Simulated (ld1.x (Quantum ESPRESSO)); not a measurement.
# A PAW potential for F, from input to tests

Do these settings give a usable potential? It is generated, then checked for transferability, scattering, ghosts and hardness.

Method: ld1.x (Quantum ESPRESSO) 7.5, PBEsol, scalar-relativistic.

## 1. Starting point

The settings as typed:

```json
{"element": "fluorine (F, Z = 9)", "type": "PAW", "frozen core": "[He]", "valence charge": "7", "reference configuration": "2s2 2p5", "partial waves": "2s (bound): rcut 0.60, rcutus 0.75 bohr; 2s channel at -1.45 Ry: rcut 0.60, rcutus 0.75 bohr; 2p (bound): rcut 1.05, rcutus 1.15 bohr; 2p channel at 0.2 Ry: rcut 1.05, rcutus 1.15 bohr; 3d channel at 0.45 Ry: rcut 1.10, rcutus 1.15 bohr", "local potential": "all-electron potential smoothed inside 0.54 bohr (lloc = -1)", "core correction": "Bessel-smoothed model core, default radius (core density twice the valence density)", "augmentation charge": "BG, radius 0.60 bohr"}
```

## 2. The generation run

Contents of F.in:

```
 &input
   title='F', zed=9., rel=1, dft='PBESOL', iswitch=3,
   config='[He] 2s2 2p5 3d-2',
   nld=3, rlderiv=1.25, eminld=-4.0, emaxld=5.0, deld=0.02
 /
 &inputp
   pseudotype=3, lpaw=.true., tm=.true., lloc=-1, rcloc=0.54,
   nlcc=.true., new_core_ps=.true.,
   which_augfun='BG', rmatch_augfun=0.60,
   file_pseudopw='F.UPF', file_wfcaegen='ae.wfc', file_wfcncgen='nc.wfc', file_beta='beta', file_chi='chi', file_wfcusgen='us.wfc'
 /
5
2S  1  0   2.00   0.00  0.60  0.75  0.0
2S  1  0   0.00  -1.45  0.60  0.75  0.0
2P  2  1   5.00   0.00  1.05  1.15  0.0
2P  2  1   0.00   0.20  1.05  1.15  0.0
3D  3  2  -2.00   0.45  1.10  1.15  0.0
 &test
   configts(1)='2s2 2p5'
 /
```

Run with:

```bash
$ ld1.x < F.in > F.out
```

What the program wrote to F.out (without the banner and most projector matrices):

```text
     Program LD1 v.7.5

     !!!!!!!!!!!!!!!!!!! WARNING !!!!!!!!!!!!!!!!!!!!!!!
     Message from routine ld1_readin:
     US requires at least two energies per channel 3D
     !!!!!!!!!!!!!!!!!!!!!!!!!!!!!!!!!!!!!!!!!!!!!!!!!!!
     --------------------------- All-electron run ----------------------------

     F
     scalar relativistic calculation

     atomic number is  9.00
     dft =PBESOL   lsd =0 sic =0 latt =0  beta=0.20 tr2=1.0E-14
     Exchange-correlation= PBESOL
                           (   1   4  10   8   0   0   0)
     mesh =1105 r(mesh) =  99.76081 a.u. xmin = -7.00 dx = 0.01250
     1 Ry =  13.60569312 eV, c = 137.03599908

     n l     nl                  e(Ry)          e(Ha)          e(eV)
     1 0     1S 1( 2.00)       -48.5945       -24.2973      -661.1624
     2 0     2S 1( 2.00)        -2.1844        -1.0922       -29.7204
     2 1     2P 1( 5.00)        -0.8123        -0.4061       -11.0517

     final scf error:  4.9E-15 reached in  22 iterations

     Etot =    -198.896219 Ry,     -99.448109 Ha,   -2706.120913 eV

     Ekin =     198.653027 Ry,      99.326514 Ha,    2702.812129 eV
     Encl =    -476.966171 Ry,    -238.483086 Ha,   -6489.455357 eV
     Eh   =      99.223089 Ry,      49.611545 Ha,    1349.998902 eV
     Exc  =     -19.806164 Ry,      -9.903082 Ha,    -269.476588 eV

     normalization and overlap integrals

     s(1S/1S) =  1.000000  <r> =   0.1767  <r2> =    0.0421  r(max) =   0.1139
     s(2S/2S) =  1.000000  <r> =   1.0060  <r2> =    1.2343  r(max) =   0.7617
     s(2P/2P) =  1.000000  <r> =   1.1047  <r2> =    1.6352  r(max) =   0.7066

     ------------------------ End of All-electron run ------------------------

     --------------------- Generating PAW atomic setup --------------------

      Generating local potential from pseudized AE potential:
      Matching radius rcloc =   0.5400

      Local pseudo, rcloc= 0.537 Estimated cut-off energy=    82.48 Ry

      Computing core charge for nlcc:

       r > 0.28 : true rho core
      Core charge pseudized with two Bessel functions
      Integrated core pseudo-charge :   1.45
      Wfc-us  2S rcutus= 0.743  Estimated cut-off energy=    79.93 Ry
      Wfc-us  2S rcutus= 0.743  Estimated cut-off energy=    81.15 Ry
      Wfc-us  2P rcutus= 1.136  Estimated cut-off energy=    60.18 Ry
      Wfc-us  2P rcutus= 1.136  Estimated cut-off energy=    64.97 Ry
      Wfc-us  3D rcutus= 1.136  Estimated cut-off energy=    78.82 Ry

     Required augmentation: BG   radius:    0.600000
     Message from routine us2paw:
     WARNING: using Bloechl style augmentation functions is not a good idea, as analytical overlap are not implemented in pwscf: use BESSEL or GAUSS instead.
     Message from routine us2paw:
     WARNING: using Bloechl style augmentation functions is not a good idea, as analytical overlap are not implemented in pwscf: use BESSEL or GAUSS instead.
     Message from routine us2paw:
     WARNING: using Bloechl style augmentation functions is not a good idea, as analytical overlap are not implemented in pwscf: use BESSEL or GAUSS instead.
     Message from routine us2paw:
     WARNING: using Bloechl style augmentation functions is not a good idea, as analytical overlap are not implemented in pwscf: use BESSEL or GAUSS instead.
     [... 1 repeated line left out ...]
     WARNING: using Bloechl style augmentation functions is not a good idea, as analytical overlap are not implemented in pwscf: use BESSEL or GAUSS instead.
     [... 1 repeated line left out ...]
     WARNING: using Bloechl style augmentation functions is not a good idea, as analytical overlap are not implemented in pwscf: use BESSEL or GAUSS instead.
     [... 1 repeated line left out ...]
     WARNING: using Bloechl style augmentation functions is not a good idea, as analytical overlap are not implemented in pwscf: use BESSEL or GAUSS instead.
     [... 1 repeated line left out ...]
     WARNING: using Bloechl style augmentation functions is not a good idea, as analytical overlap are not implemented in pwscf: use BESSEL or GAUSS instead.
     [... 1 repeated line left out ...]
     WARNING: using Bloechl style augmentation functions is not a good idea, as analytical overlap are not implemented in pwscf: use BESSEL or GAUSS instead.
     [... 1 repeated line left out ...]
     WARNING: using Bloechl style augmentation functions is not a good idea, as analytical overlap are not implemented in pwscf: use BESSEL or GAUSS instead.
     [... 1 repeated line left out ...]
     WARNING: using Bloechl style augmentation functions is not a good idea, as analytical overlap are not implemented in pwscf: use BESSEL or GAUSS instead.
     [... 1 repeated line left out ...]
     WARNING: using Bloechl style augmentation functions is not a good idea, as analytical overlap are not implemented in pwscf: use BESSEL or GAUSS instead.
     [... 1 repeated line left out ...]
     WARNING: using Bloechl style augmentation functions is not a good idea, as analytical overlap are not implemented in pwscf: use BESSEL or GAUSS instead.
     [... 1 repeated line left out ...]
     WARNING: using Bloechl style augmentation functions is not a good idea, as analytical overlap are not implemented in pwscf: use BESSEL or GAUSS instead.
     [... 1 repeated line left out ...]
     WARNING: using Bloechl style augmentation functions is not a good idea, as analytical overlap are not implemented in pwscf: use BESSEL or GAUSS instead.
     [... 1 repeated line left out ...]
     WARNING: using Bloechl style augmentation functions is not a good idea, as analytical overlap are not implemented in pwscf: use BESSEL or GAUSS instead.
     [... 1 repeated line left out ...]
     WARNING: using Bloechl style augmentation functions is not a good idea, as analytical overlap are not implemented in pwscf: use BESSEL or GAUSS instead.
     [... 1 repeated line left out ...]
     WARNING: using Bloechl style augmentation functions is not a good idea, as analytical overlap are not implemented in pwscf: use BESSEL or GAUSS instead.
     [... 1 repeated line left out ...]
     WARNING: using Bloechl style augmentation functions is not a good idea, as analytical overlap are not implemented in pwscf: use BESSEL or GAUSS instead.
     [... 1 repeated line left out ...]
     WARNING: using Bloechl style augmentation functions is not a good idea, as analytical overlap are not implemented in pwscf: use BESSEL or GAUSS instead.
     [... 1 repeated line left out ...]
     WARNING: using Bloechl style augmentation functions is not a good idea, as analytical overlap are not implemented in pwscf: use BESSEL or GAUSS instead.
     [... 1 repeated line left out ...]
     WARNING: using Bloechl style augmentation functions is not a good idea, as analytical overlap are not implemented in pwscf: use BESSEL or GAUSS instead.
     [... 1 repeated line left out ...]
     WARNING: using Bloechl style augmentation functions is not a good idea, as analytical overlap are not implemented in pwscf: use BESSEL or GAUSS instead.
     [... 1 repeated line left out ...]
     WARNING: using Bloechl style augmentation functions is not a good idea, as analytical overlap are not implemented in pwscf: use BESSEL or GAUSS instead.
     [... 1 repeated line left out ...]
     WARNING: using Bloechl style augmentation functions is not a good idea, as analytical overlap are not implemented in pwscf: use BESSEL or GAUSS instead.
     [... 1 repeated line left out ...]
     WARNING: using Bloechl style augmentation functions is not a good idea, as analytical overlap are not implemented in pwscf: use BESSEL or GAUSS instead.
     [... 1 repeated line left out ...]
     WARNING: using Bloechl style augmentation functions is not a good idea, as analytical overlap are not implemented in pwscf: use BESSEL or GAUSS instead.
     Gaussians generated with zeta:    87.890625

     Estimated PAW energy =  -58.468200 Ryd

     The PAW screened D coefficients
     3.34673     3.01924     0.00000     0.00000     0.00000
     3.01924     2.72382     0.00000     0.00000     0.00000
     0.00000     0.00000    -0.55049    -0.34066     0.00000
     0.00000     0.00000    -0.34066    -0.20337     0.00000
     0.00000     0.00000     0.00000     0.00000    -0.00521

     The PAW descreened D coefficients (US)
     1.21938     1.08783     0.00000     0.00000     0.00000
     1.08783     0.97037     0.00000     0.00000     0.00000
     0.00000     0.00000     5.37108     3.88869     0.00000
     0.00000     0.00000     3.88869     2.81176     0.00000
     0.00000     0.00000     0.00000     0.00000    -0.09389

     ------------------- End of pseudopotential generation -------------------

     [... the all-electron block is printed once more ...]


     Computing logarithmic derivative in   1.24800
     Computing logarithmic derivative in   1.24800
     Computing the partial wave expansion
     R is outside the sphere for l=    0 j= 0.00
     R is outside the sphere for l=    0 j= 0.00
     R is outside the sphere for l=    1 j= 0.00
     R is outside the sphere for l=    1 j= 0.00
     R is outside the sphere for l=    2 j= 0.00

     ---------------------- Testing the pseudopotential ----------------------

     F
     scalar relativistic calculation

     atomic number is  9.00   valence charge is  7.00
     dft = SLA  PW   PSX  PSC   lsd =0 sic =0 latt =0  beta=0.20 tr2=1.0E-14
     mesh =1105 r(mesh) =  99.76081 xmin = -7.00 dx = 0.01250

     n l     nl             e AE (Ry)        e PS (Ry)    De AE-PS (Ry)
     1 0     2S   1( 2.00)       -2.18441       -2.18447        0.00006
     2 1     2P   1( 5.00)       -0.81228       -0.81229        0.00001

     eps = 3.8E-19  iter =  6

     Etot =    -198.896219 Ry,     -99.448109 Ha,   -2706.120913 eV
     Etotps =   -58.468347 Ry,     -29.234173 Ha,    -795.502386 eV

     Ekin =      50.294372 Ry,      25.147186 Ha,     684.289789 eV
     Encl =    -131.371419 Ry,     -65.685709 Ha,   -1787.399212 eV
     Ehrt =      42.414859 Ry,      21.207429 Ha,     577.083550 eV
     Ecxc =     -19.806158 Ry,      -9.903079 Ha,    -269.476512 eV
     (Ecc =      -5.482681 Ry,      -2.741341 Ha,     -74.595682 eV)

     ---------------------- End of pseudopotential test ----------------------
```

Wall time 1.3 s (1 thread of Neoverse-V1, shared host). This counts the later configuration tests of the new file too.

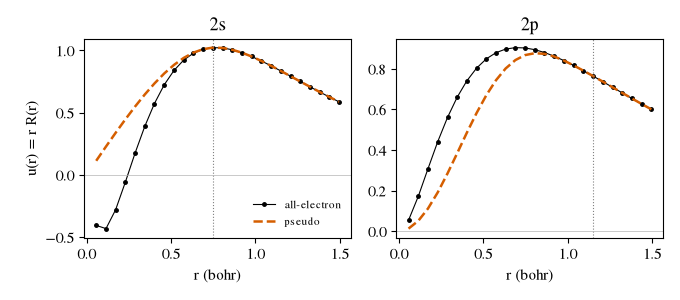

All-electron and pseudo partial waves (2s, 2p), with the matching radii dotted. The curves join 26 sampled radii.

## 3. Transferability test

Contents of F.test.in:

```
 &input
   title='F', zed=9., rel=1, dft='PBESOL', iswitch=2,
   config='[He] 2s2 2p5 3d-2'
 /
 &test
   file_pseudo='F.UPF', nconf=8,
   configts(1)='2s2 2p5',
   configts(2)='2s2 2p4',
   configts(3)='2s2 2p3',
   configts(4)='2s2 2p2',
   configts(5)='2s1 2p5',
   configts(6)='2s1 2p6',
   configts(7)='2s2 2p5.3',
   configts(8)='2s2 2p1'
 /
```

Run with:

```bash
$ ld1.x < F.test.in > F.test.out
```

F.test.out, the pseudopotential blocks:

```text
     ---------------------- Testing the pseudopotential ----------------------

     F
     scalar relativistic calculation

     atomic number is  9.00   valence charge is  7.00
     dft =SLA  PW   PSX  PSC   lsd =0 sic =0 latt =0  beta=0.20 tr2=1.0E-14
     mesh =1105 r(mesh) =  99.76081 xmin = -7.00 dx = 0.01250

     n l     nl             e AE (Ry)        e PS (Ry)    De AE-PS (Ry)
     1 0     2S   1( 2.00)       -2.18441       -2.18447        0.00006
     2 1     2P   1( 5.00)       -0.81228       -0.81229        0.00001

     eps = 2.5E-19  iter =  6

     Etot =    -198.896219 Ry,     -99.448109 Ha,   -2706.120914 eV
     Etotps =   -58.468347 Ry,     -29.234173 Ha,    -795.502386 eV

     Ekin =      50.294372 Ry,      25.147186 Ha,     684.289789 eV
     Encl =    -131.371419 Ry,     -65.685709 Ha,   -1787.399212 eV
     Ehrt =      42.414859 Ry,      21.207429 Ha,     577.083550 eV
     Ecxc =     -19.806158 Ry,      -9.903079 Ha,    -269.476512 eV
     (Ecc =      -5.482681 Ry,      -2.741341 Ha,     -74.595682 eV)

     ---------------------- End of pseudopotential test ----------------------

     ---------------------- Testing the pseudopotential ----------------------

     F
     [...]
     n l     nl             e AE (Ry)        e PS (Ry)    De AE-PS (Ry)
     1 0     2S   1( 2.00)       -3.46782       -3.46776       -0.00006
     2 1     2P   1( 4.00)       -2.07413       -2.07411       -0.00002

     eps = 6.6E-17  iter = 10

     Etot =    -197.476466 Ry,     -98.738233 Ha,   -2686.804198 eV
     Etotps =   -57.048514 Ry,     -28.524257 Ha,    -776.184577 eV
     dEtot_ae =       1.419752 Ry
     dEtot_ps =       1.419833 Ry,   Delta E=      -0.000080 Ry

     [...]
     ---------------------- End of pseudopotential test ----------------------

     ---------------------- Testing the pseudopotential ----------------------

     F
     [...]
     n l     nl             e AE (Ry)        e PS (Ry)    De AE-PS (Ry)
     1 0     2S   1( 2.00)       -4.97983       -4.97970       -0.00013
     2 1     2P   1( 3.00)       -3.59242       -3.59236       -0.00006

     eps = 2.4E-15  iter = 14

     Etot =    -194.663071 Ry,     -97.331535 Ha,   -2648.526005 eV
     Etotps =   -54.235031 Ry,     -27.117515 Ha,    -737.905182 eV
     dEtot_ae =       4.233148 Ry
     dEtot_ps =       4.233316 Ry,   Delta E=      -0.000169 Ry

     [...]
     ---------------------- End of pseudopotential test ----------------------

     ---------------------- Testing the pseudopotential ----------------------

     F
     [...]
     n l     nl             e AE (Ry)        e PS (Ry)    De AE-PS (Ry)
     1 0     2S   1( 2.00)       -6.68351       -6.68368        0.00017
     2 1     2P   1( 2.00)       -5.33500       -5.33476       -0.00025

     eps = 7.5E-15  iter = 12

     Etot =    -190.217225 Ry,     -95.108612 Ha,   -2588.037187 eV
     Etotps =   -49.789140 Ry,     -24.894570 Ha,    -677.415756 eV
     dEtot_ae =       8.678994 Ry
     dEtot_ps =       8.679207 Ry,   Delta E=      -0.000213 Ry

     [...]
     ---------------------- End of pseudopotential test ----------------------

     ---------------------- Testing the pseudopotential ----------------------

     F
     [...]
     n l     nl             e AE (Ry)        e PS (Ry)    De AE-PS (Ry)
     1 0     2S   1( 1.00)       -3.48092       -3.48053       -0.00039
     2 1     2P   1( 5.00)       -2.08348       -2.08326       -0.00022

     eps = 2.3E-16  iter = 10

     Etot =    -196.080875 Ry,     -98.040438 Ha,   -2667.816217 eV
     Etotps =   -55.653017 Ry,     -27.826509 Ha,    -757.197872 eV
     dEtot_ae =       2.815343 Ry
     dEtot_ps =       2.815330 Ry,   Delta E=       0.000013 Ry

     [...]
     ---------------------- End of pseudopotential test ----------------------

     ---------------------- Testing the pseudopotential ----------------------

     F
     [...]
     n l     nl             e AE (Ry)        e PS (Ry)    De AE-PS (Ry)
     1 0     2S   1( 1.00)       -2.22012       -2.22007       -0.00005
     2 1     2P   1( 6.00)       -0.84401       -0.84394       -0.00007

     eps = 5.4E-15  iter =  9

     Etot =    -197.522087 Ry,     -98.761043 Ha,   -2687.424895 eV
     Etotps =   -57.094156 Ry,     -28.547078 Ha,    -776.805566 eV
     dEtot_ae =       1.374132 Ry
     dEtot_ps =       1.374191 Ry,   Delta E=      -0.000059 Ry

     [...]
     ---------------------- End of pseudopotential test ----------------------

     ---------------------- Testing the pseudopotential ----------------------

     F
     [...]
     n l     nl             e AE (Ry)        e PS (Ry)    De AE-PS (Ry)
     1 0     2S   1( 2.00)       -1.85443       -1.85451        0.00007
     2 1     2P   1( 5.30)       -0.49277       -0.49279        0.00002

     eps = 1.2E-16  iter = 10

     Etot =    -199.091187 Ry,     -99.545594 Ha,   -2708.773594 eV
     Etotps =   -58.663337 Ry,     -29.331668 Ha,    -798.155356 eV
     dEtot_ae =      -0.194968 Ry
     dEtot_ps =      -0.194990 Ry,   Delta E=       0.000021 Ry

     [...]
     ---------------------- End of pseudopotential test ----------------------

     ---------------------- Testing the pseudopotential ----------------------

     F
     [...]
     n l     nl             e AE (Ry)        e PS (Ry)    De AE-PS (Ry)
     1 0     2S   1( 2.00)       -8.55411       -8.55526        0.00115
     2 1     2P   1( 1.00)       -7.27887       -7.27759       -0.00128

     eps = 3.6E-15  iter = 11

     Etot =    -183.926283 Ry,     -91.963141 Ha,   -2502.444558 eV
     Etotps =   -43.498627 Ry,     -21.749313 Ha,    -591.828969 eV
     dEtot_ae =      14.969936 Ry
     dEtot_ps =      14.969720 Ry,   Delta E=       0.000216 Ry

     [...]
     ---------------------- End of pseudopotential test ----------------------
```

Energies count from the reference configuration 2s2 2p5; the error is all-electron less pseudo.

```tsv
valence configuration	charge	ΔE all-electron (eV)	error AE − PS (meV)
2s2 2p4	+1	19.317	-1.1
2s2 2p3	+2	57.595	-2.3
2s2 2p2	+3	118.084	-2.9
2s1 2p5	+1	38.305	+0.2
2s1 2p6	0	18.696	-0.8
2s2 2p5.3	-0.3	-2.653	+0.3
2s2 2p1	+4	203.676	+2.9
```

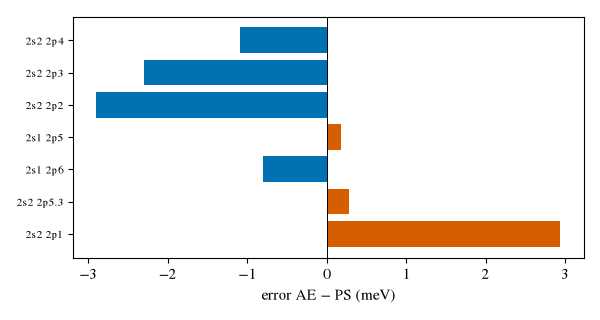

Error of the potential in each test configuration.

## 4. Logarithmic derivatives

Taken from the files of the generation run. The phase is arctan(r·u′/u) with u = r·R, unwrapped, with energies in Ry. A pole is an energy at which the radial function vanishes at the test radius. The pseudo phase is shifted by a multiple of π to meet the all-electron one at the reference energy. Levels narrower than the energy grid can be missing from the poles. Left out: d, where the overlap operator is not positive , so their phases aren't trusted. The last column is the largest difference on the grid between −1 and +1 Ry.

| channel | radius (bohr) | reference (Ry) | poles AE | poles PS | window around the reference with phases within 0.05 rad (Ry) | largest difference near zero (rad) |
| --- | --- | --- | --- | --- | --- | --- |
| s | 1.25 | -2.18 | 0.89 | 0.88 | the whole range | 0.000 |
| p | 1.25 | -0.81 | 1.71 | 1.71 | the whole range | 0.000 |

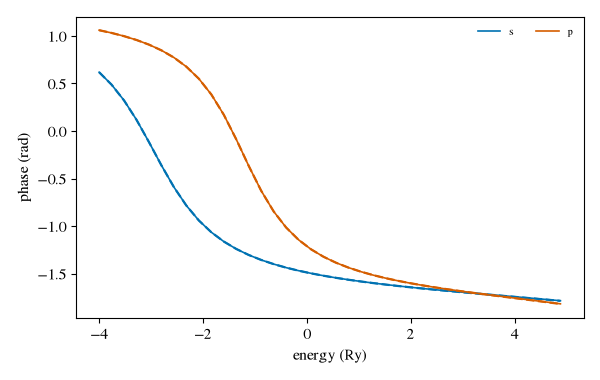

Phases by channel: all-electron solid, pseudo dashed.

## 5. Cutoff and ghost test in a Bessel basis

A separate test, outside the generator: the pseudo-atom's Hamiltonian at the reference potential is diagonalised in spherical Bessel functions j_l(qr) that vanish at 20 bohr, with q² up to the cutoff.

No cutoffs are read. The overlap operator is not positive in d (lowest eigenvalue -12.486), so the test is not defined there. The ghost test is not conclusive.

## 6. Summary of results

```
                                                quantity                  value
                                                 cutoffs         not determined
                                            bound ghosts         not determined
                            largest test error (AE − PS)  +2.9 meV, for 2s2 2p1
largest phase difference near zero energy, channels read              0.000 rad
         lowest eigenvalue of the overlap (Bessel basis)            -12.486 (d)
```

In words: The overlap operator is not positive definite in d, so a plane-wave run would break down once the basis is large enough. The worst unpolarised test, 2s2 2p1, is off by 2.9 meV on 203.7 eV; by total energies transferability rates as very good. No cutoffs are read. Ghosts could not be judged. Near zero energy the phases of the channels with partial waves that could be evaluated agree within 0.001 rad. These are tests on the free atom; a crystal test is still owed.
